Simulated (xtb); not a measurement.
# CH7GeN (GeH3(NHMe)): GFN2-xTB

Aim: the energy change on altering one bond length of CH7GeN (GeH3(NHMe)) at GFN2-xTB, from 2 runs. 

Program for the calculation: xtb 6.7.1.

9 further runs of the same task are left out: 9 set aside as unsound or not needed.

## Step 1: The system as given

The species is CH7GeN (10 atoms), meant as a singlet with charge 0. As SMILES, `[H][Ge]([H])([H])[NH]C`. Geometry: a GFN2-xTB relaxation, a rough one for these elements and not checked as a minimum.

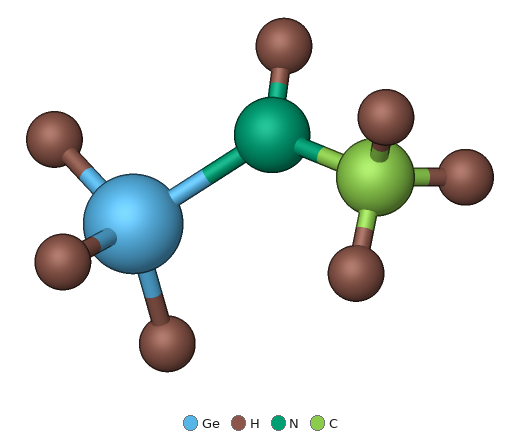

The structure, seen from a chosen angle (germanium blue, hydrogen brown, nitrogen teal, carbon green).

## Step 2: Energy and gradient at GFN2-xTB

The input, xcontrol:

```
$chrg 0
$spin 0
$end
```

The input, in.coord:

```
$coord angs
     0.5833500     1.0086700     0.8862500  Ge
     0.5418400     0.9622700     2.3756200  H
     2.0025900     1.0404200     0.3858900  H
    -0.0982900     2.2441200     0.3628200  H
    -0.2568100    -0.4700400     0.3263000  N
    -0.4910700    -0.8463600    -1.0517000  C
    -0.6387100    -1.1275800     0.9846900  H
    -1.5604500    -0.9086300    -1.2785400  H
    -0.0498700    -0.0915500    -1.7011300  H
    -0.0325800    -1.8113000    -1.2902000  H
$end
```

Started as:

```
$ xtb --json --input xcontrol --grad -- in.coord > in.out 2> xtb.err
```

Log:

```text
* xtb version 6.7.1
[...]
          :  # basis functions                  25          :
[...]
          :  # electrons                        20          :
[...]
          :  Hamiltonian                  GFN2-xTB          :
[...]
          :  net charge                          0          :
          :  unpaired electrons                  0          :
[...]
   *** convergence criteria satisfied after 11 iterations ***
[...]
         ::                     SUMMARY                     ::
         :::::::::::::::::::::::::::::::::::::::::::::::::::::
         :: total energy             -10.540489087635 Eh    ::
         :: gradient norm              0.000262240692 Eh/a0 ::
         :: HOMO-LUMO gap              6.386308019652 eV    ::
         ::.................................................::
         :: SCC energy               -10.648962047798 Eh    ::
         :: -> isotropic ES            0.006946524174 Eh    ::
         :: -> anisotropic ES          0.003586061374 Eh    ::
         :: -> anisotropic XC          0.006266021823 Eh    ::
         :: -> dispersion             -0.004414227983 Eh    ::
         :: repulsion energy           0.108472960162 Eh    ::
         :: add. restraining           0.000000000000 Eh    ::
         :: total charge              -0.000000000000 e     ::
         :::::::::::::::::::::::::::::::::::::::::::::::::::::
[...]
        10        2.0000           -0.3577485              -9.7348 (HOMO)
        11                         -0.1230560              -3.3485 (LUMO)
[...]
     #   Z          covCN         q      C6AA      α(0)
     1  32 Ge       3.675     0.142   169.064    23.351
     2   1 H        0.940    -0.027     3.561     2.950
     3   1 H        0.937    -0.029     3.601     2.967
     4   1 H        0.937    -0.029     3.601     2.967
     5   7 N        2.602    -0.279    27.214     7.748
     6   6 C        3.707    -0.019    21.053     6.559
     7   1 H        0.861     0.147     1.420     1.867
     8   1 H        0.924     0.026     2.644     2.543
     9   1 H        0.925     0.039     2.460     2.453
    10   1 H        0.924     0.026     2.637     2.539
[...]
     #   Z sym  total        # sym  WBO       # sym  WBO       # sym  WBO
 ---------------------------------------------------------------------------
     1  32 Ge   3.705 --     5 N    1.137     2 H    0.853     4 H    0.842
                             3 H    0.841
     2   1 H    0.999 --     1 Ge   0.853
     3   1 H    0.999 --     1 Ge   0.841
     4   1 H    0.999 --     1 Ge   0.842
     5   7 N    3.271 --     1 Ge   1.137     6 C    1.026     7 H    0.951
     6   6 C    3.985 --     5 N    1.026     9 H    0.986    10 H    0.982
                             8 H    0.982
     7   1 H    0.978 --     5 N    0.951
     8   1 H    0.999 --     6 C    0.982
     9   1 H    0.998 --     6 C    0.986
    10   1 H    0.999 --     6 C    0.982
 ---------------------------------------------------------------------------
[...]
molecular dipole:
                 x           y           z       tot (Debye)
 q only:       -0.080      -0.132      -0.036
   full:       -0.203      -0.334      -0.098       1.025
molecular quadrupole (traceless):
[...]
          | TOTAL ENERGY              -10.540489087635 Eh   |
          | GRADIENT NORM               0.000262240692 Eh/α |
          | HOMO-LUMO GAP               6.386308019652 eV   |
           -------------------------------------------------
[...]
```

Standard error:

```text
normal termination of xtb
```

Wall time 0.039 s (1 thread of Intel Xeon Platinum 8488C (Sapphire Rapids), shared host).

## Step 3: The distorted shape, same level

The input, .CHRG:

```
0
```

The input, .UHF:

```
0
```

The input, in.coord:

```
$coord angs
     0.1575330     0.9991440     1.0363740  Ge
     0.1160230     0.9527440     2.5257440  H
     2.0025900     1.0404200     0.3858900  H
    -0.5241070     2.2345940     0.5129440  H
    -0.6826270    -0.4795660     0.4764240  N
    -0.9168870    -0.8558860    -0.9015760  C
    -1.0645270    -1.1371060     1.1348140  H
    -1.9862670    -0.9181560    -1.1284160  H
    -0.4756870    -0.1010760    -1.5510060  H
    -0.4583970    -1.8208260    -1.1400760  H
$end
```

Started as:

```
$ xtb --grad --gfn 2 -- in.coord > run.log
```

Log (excerpt; [...] marks lines left out):

```text
* xtb version 6.7.1
[...]
          :  # basis functions                  25          :
[...]
          :  # electrons                        20          :
[...]
          :  Hamiltonian                  GFN2-xTB          :
[...]
          :  net charge                          0          :
          :  unpaired electrons                  0          :
[...]
   *** convergence criteria satisfied after 11 iterations ***
[...]
         ::                     SUMMARY                     ::
         :::::::::::::::::::::::::::::::::::::::::::::::::::::
         :: total energy             -10.517410551581 Eh    ::
         :: gradient norm              0.053899310645 Eh/a0 ::
         :: HOMO-LUMO gap              4.728408154162 eV    ::
         ::.................................................::
         :: SCC energy               -10.619853073789 Eh    ::
         :: -> isotropic ES            0.005131129762 Eh    ::
         :: -> anisotropic ES          0.004920457051 Eh    ::
         :: -> anisotropic XC          0.007288470231 Eh    ::
         :: -> dispersion             -0.005089213652 Eh    ::
         :: repulsion energy           0.102442522207 Eh    ::
         :: add. restraining           0.000000000000 Eh    ::
         :: total charge               0.000000000000 e     ::
         :::::::::::::::::::::::::::::::::::::::::::::::::::::
[...]
        10        2.0000           -0.3667746              -9.9804 (HOMO)
        11                         -0.1930088              -5.2520 (LUMO)
[...]
molecular dipole:
                 x           y           z       tot (Debye)
 q only:       -0.516      -0.177       0.042
   full:       -0.812      -0.375       0.052       2.278
molecular quadrupole (traceless):
[...]
          | TOTAL ENERGY              -10.517410551581 Eh   |
          | GRADIENT NORM               0.053899310645 Eh/α |
          | HOMO-LUMO GAP               4.728408154162 eV   |
           -------------------------------------------------
[...]
```

Standard error:

```text
normal termination of xtb
```

Wall time 0.043 s (1 thread of Intel Xeon Platinum 8488C (Sapphire Rapids), shared host).

## Step 4: Summary of results

Level: GFN2-xTB.

```
                                                          quantity          value
                                         first shape: total energy   -10.54049 Eh
                                        first shape: dipole moment         1.02 D
                                          first shape: HOMO energy       -9.73 eV
                                          first shape: LUMO energy       -3.35 eV
                                        first shape: HOMO–LUMO gap        6.39 eV
                                    first shape: dispersion energy  -11.59 kJ/mol
                             first shape: largest force on an atom     0.007 eV/Å
                       first shape: mean polarisability (D4 model)     55.9 bohr³
                                     distorted shape: total energy   -10.51741 Eh
                                    distorted shape: dipole moment         2.28 D
                                      distorted shape: HOMO energy       -9.98 eV
                                      distorted shape: LUMO energy       -5.25 eV
                                    distorted shape: HOMO–LUMO gap        4.73 eV
                                distorted shape: dispersion energy  -13.36 kJ/mol
                         distorted shape: largest force on an atom     1.989 eV/Å
                   distorted shape: mean polarisability (D4 model)     64.3 bohr³
energy change with the Ge1–H3 bond stretched from 1.505 to 1.957 Å       0.628 eV
```

What this shows: With the Ge1–H3 bond stretched from 1.505 to 1.957 Å the energy rises by 0.63 eV (60.6 kJ/mol). Mulliken charges (distorted shape) run from -0.27 on N5 to +0.18 on Ge1.
